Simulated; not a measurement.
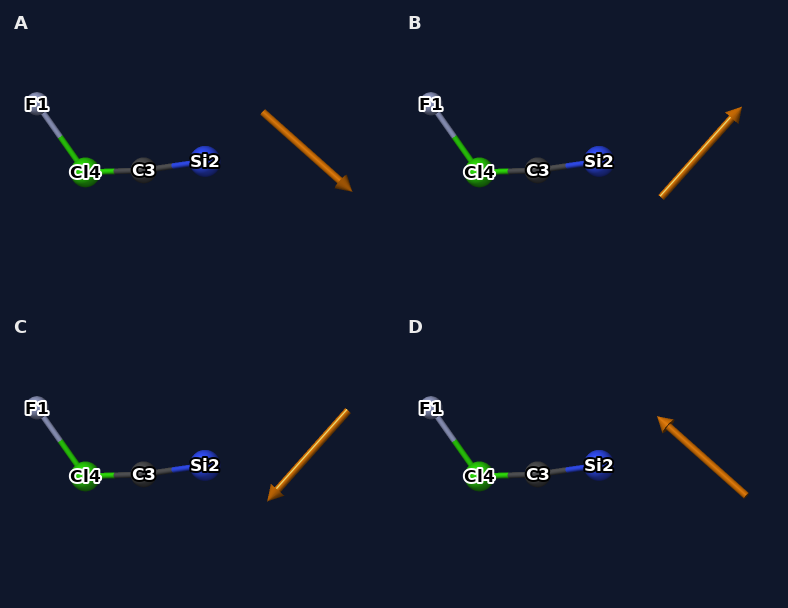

The same molecule four times, each with an arrow. The geometry was computed by an optimisation with PBE0-D4/def2-TZVP. No frequency run is at hand to confirm it as a minimum. Properties computed with RKS PBE0-D4/def2-TZVP.

**Which arrow points along the dipole moment, from the negative to the positive end?**

A. The dipole moment is 2.70 D; it points from the side of F1 to the side of Si2 (the outermost atoms at the two ends).

Time and hardware: the PBE0-D4/def2-TZVP run behind this (4 atoms in its input) needed 14 s of wall time on 2 threads of Arm Neoverse V2. The host was shared with other jobs. The program was a development build.
